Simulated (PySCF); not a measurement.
# C₄H₁₁In (InH2(tBu)): what the fields show

Input

```
{"job": {"kind": "uv", "xc": "B3LYP", "basis": "def2-SVPD", "ip": true, "nstates": 10}, "charge": 0, "multiplicity": 1}
In     1.068030     1.850307     0.010884
H      2.808593     1.931145     0.047039
H      0.139301     3.327031    -0.005114
C     -0.018859    -0.073769    -0.000628
C     -0.808431    -0.170618     1.303209
C      0.953067    -1.243436    -0.113338
C     -0.981144    -0.071685    -1.186476
H     -1.407086    -1.103470     1.320758
H     -0.153899    -0.197350     2.190690
H     -1.516260     0.665488     1.429058
H      1.665914    -1.275699     0.726365
H      1.541840    -1.208615    -1.044213
H      0.402423    -2.205097    -0.111853
H     -0.453026    -0.040888    -2.154178
H     -1.681967     0.778759    -1.158431
H     -1.592846    -0.996052    -1.187342
```

Command:

```sh
OMP_NUM_THREADS=1 python probes_run.py task.json out
```

Geometry: PBE0-D3(BJ)/def2-SVP; core potentials replace the inner electrons of In.

Level of theory: B3LYP/def2-SVPD, SCF density, gas phase, scalar-relativistic core potentials on the heavy atoms (PySCF).

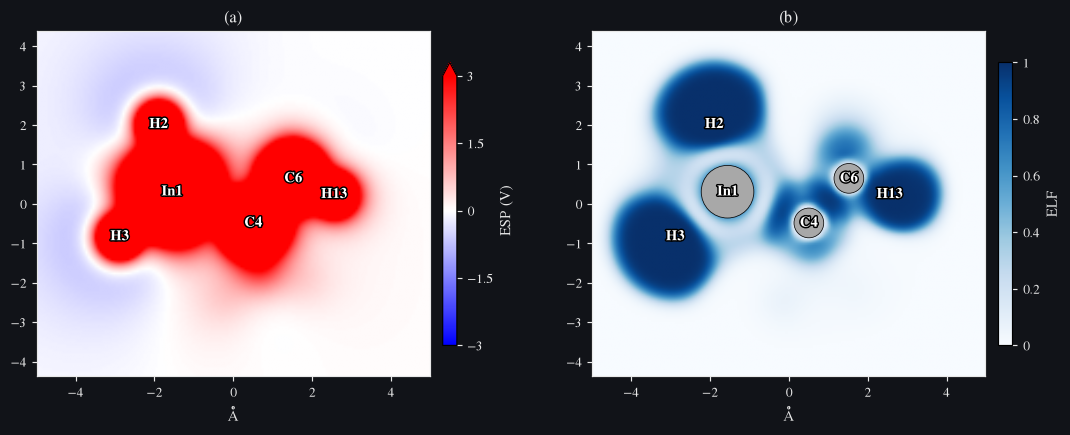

Figure 1. (a) molecular electrostatic potential; (b) electron localisation function on the plane of atoms H2, In1 and H3. Grey discs cover the atomic cores in the ELF map.

Read the bonding off the picture.

The section cuts through In, H and C sites. C–C (1.52 Å): the ELF peaks at about 0.95 between the atoms, as expected for localised, covalent bonding. C–In (2.21 Å): the ELF peaks at about 0.90 in the valence shell of C, 0.7 Å from its nucleus, and drops to about 0.20 between the two atoms. C–H (1.11 Å): the ELF climbs to about 1 towards the hydrogen, as it does in any bond to H (a covalent bond by its length). In–H (1.74 Å): the ELF climbs to about 1 towards the hydrogen. In this plane, outside the dense part of the molecule, the potential is most negative (−0.6 V) near H3.

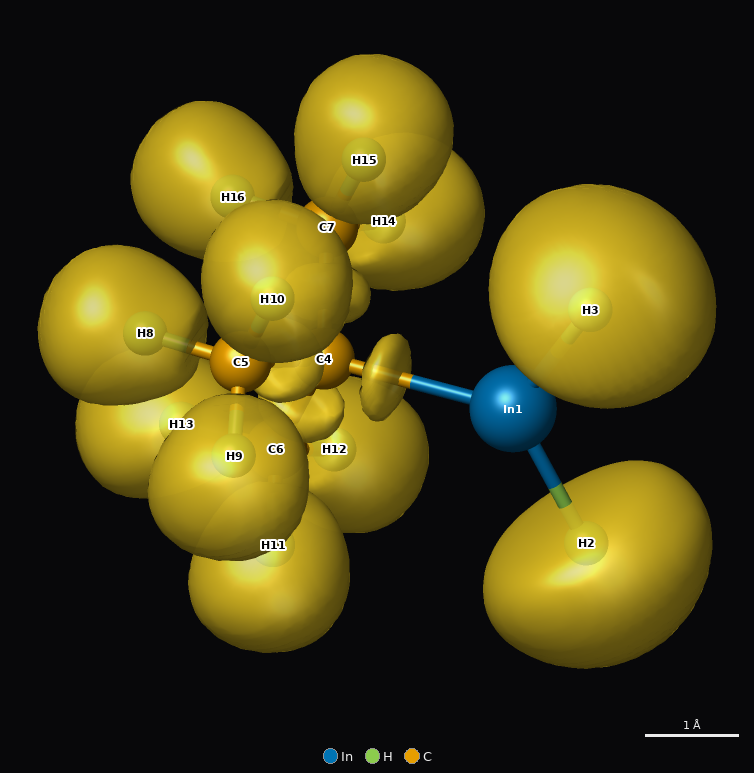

Figure 2. Isosurface of the ELF at 0.8 (yellow), seen at a tilt. Core shells and regions of very low density are left out.

What do the ELF domains correspond to?

The surface consists of three regions between bonded C–C atoms (shared pairs), eleven regions around hydrogen nuclei and one lobe of the valence shell of C pointing towards In (polar bonds).

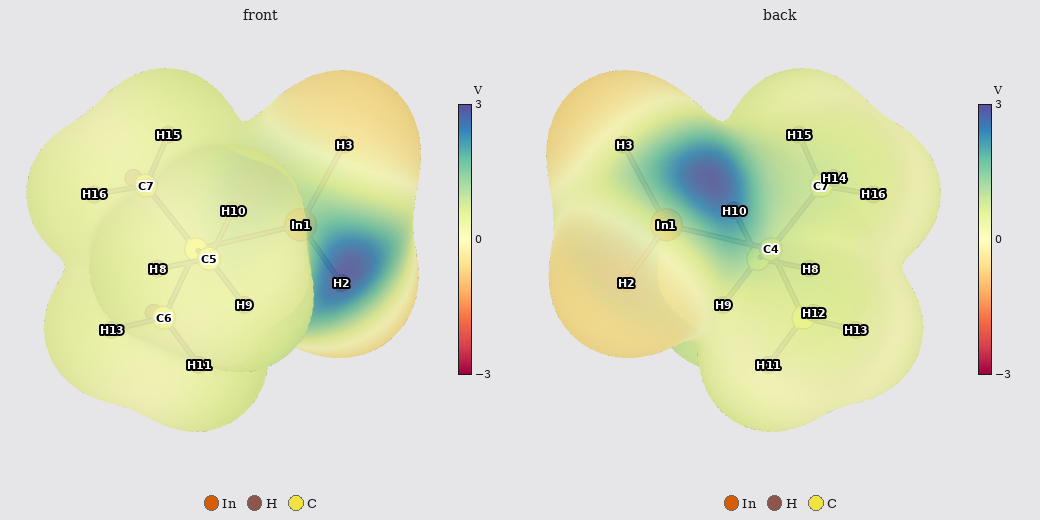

Figure 3. The electrostatic potential painted on the density surface at 0.002 e/bohr³, seen from the front and from behind; the colour scale runs from red (negative) to blue (positive).

Which sites attract a positive test charge, and which a negative one?

A positive charge is drawn to the negative regions and a negative charge to the positive ones. The most negative region (about −0.6 V) lies over H2 and H3, the most positive (about +2.8 V) over In1.

What dipole moment does the calculation give?

Its dipole moment is 0.80 D.

The TDDFT B3LYP/def2-SVPD run behind this (16 atoms in its input) took 93 s of wall time on one thread of Arm Neoverse V1, with a peak memory of 0.99 GiB. The host was shared with other jobs.
